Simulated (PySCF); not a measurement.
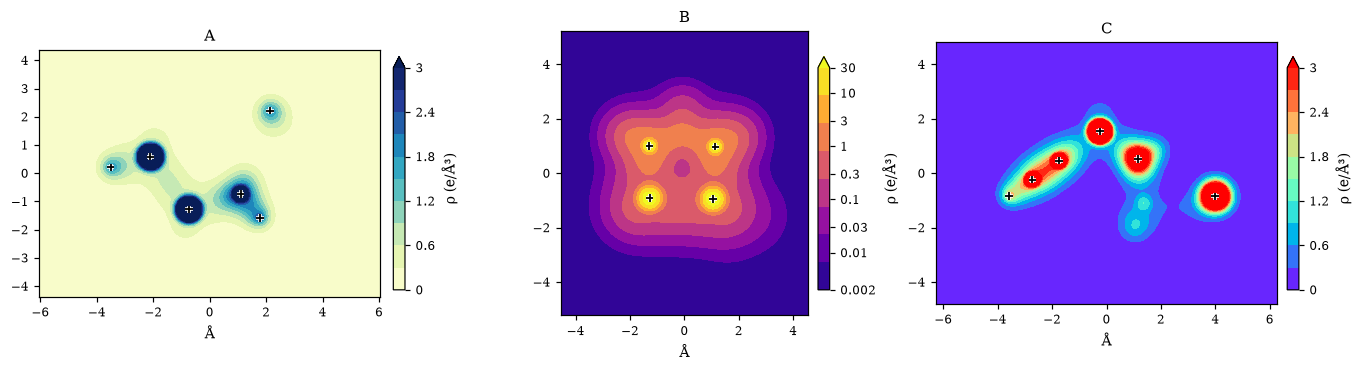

The electron density of 3 systems, each on a plane through atoms (crosses mark nuclei in the plane).

The calculation used CAM-B3LYP/def2-SVPD, SCF density, gas phase (PySCF).

System 1: CH11NSi3 (SMILES [SiH3]NC[SiH2][SiH3]), the plane of atoms C3, Si4 and Si5. Geometry: GFN2-xTB.

| atom | x (Å) | y (Å) | z (Å) |
| --- | --- | --- | --- |
| Si | -2.5677 | -0.2089 | 0.2009 |
| N | -1.0446 | 0.5836 | 0.2099 |
| C | -0.2113 | 0.7558 | -0.9659 |
| Si | 1.6304 | 0.7149 | -0.4519 |
| Si | 2.0582 | -1.2203 | 0.7327 |
| H | -2.3267 | -1.4985 | -0.4483 |
| H | -2.9131 | -0.3235 | 1.6157 |
| H | -3.6511 | 0.4793 | -0.5222 |
| H | -0.9074 | 1.3355 | 0.8680 |
| H | -0.4645 | 1.6804 | -1.5011 |
| H | -0.4335 | -0.0640 | -1.6507 |
| H | 2.4205 | 0.8890 | -1.6806 |
| H | 1.8617 | 1.9437 | 0.3296 |
| H | 3.4339 | -1.2315 | 1.2454 |
| H | 1.1838 | -1.3951 | 1.8945 |
| H | 1.9239 | -2.4315 | -0.0850 |

System 2: C3H7F2NSi2, the plane of atoms C2, Si3 and N5. Geometry: GFN2-xTB.

```xyz
15

C     3.3038    1.1980    0.1122
C     2.6042    0.2636   -0.1725
Si    1.5412   -1.1672   -0.6447
F     2.0005   -2.4666    0.1907
N    -0.0850   -0.8329   -0.1683
Si   -0.8885    0.6700    0.1035
C    -2.7574    0.3053   -0.1113
F    -3.1286   -0.7750    0.6692
H     3.9156    2.0142    0.3702
H     1.6732   -1.5521   -2.0421
H    -0.6265   -1.6529    0.0656
H    -0.4875    1.6261   -0.9290
H    -0.6593    1.1919    1.4540
H    -3.3819    1.1418    0.2059
H    -3.0282    0.0437   -1.1367
```

System 3: C2H10NPSi2, the plane of atoms C3, Si2 and Si6. Geometry: GFN2-xTB.

```
atom    x (Å)    y (Å)    z (Å)
   P   2.8764  -0.9731   0.0560
  Si   1.0516   0.0161  -0.8088
   C  -0.4292  -1.2121  -0.6927
   N  -1.1563  -0.8397   0.5091
   C  -1.6759   0.5182   0.4543
  Si  -0.1426   1.6665   0.3241
   H   2.3897  -1.0245   1.3495
   H   3.5452   0.2151   0.2900
   H   1.3975   0.2300  -2.2289
   H  -0.1046  -2.2480  -0.5876
   H  -1.0569  -1.1523  -1.5966
   H  -1.9051  -1.5018   0.6926
   H  -2.2583   0.6943   1.3592
   H  -2.3535   0.6715  -0.4028
   H   0.3137   2.0520   1.6651
   H  -0.4992   2.8968  -0.3936
```

Question: Which map belongs to which system?

Answer: Panel A is system 1, CH11NSi3: the plane holds C, Si and H. C–Si (1.91 Å): ρ at the midpoint is about 0.93 e/Å³. Panel B is system 3, C2H10NPSi2: the plane holds Si and C. C–Si (1.92 Å): the density is about 0.92 e/Å³ at the midpoint. Panel C is system 2, C3H7F2NSi2: the plane holds C, Si, N, F and H. C–C (1.20 Å): ρ at the midpoint is about 2.8 e/Å³.

Timing: 3 timed runs behind this (TDDFT CAM-B3LYP/def2-SVPD; inputs of 15 to 16 atoms) needed 76 s to 2.1 min of wall time each, on one thread of Arm Neoverse N1. The hosts were shared with other jobs, which can slow a run.
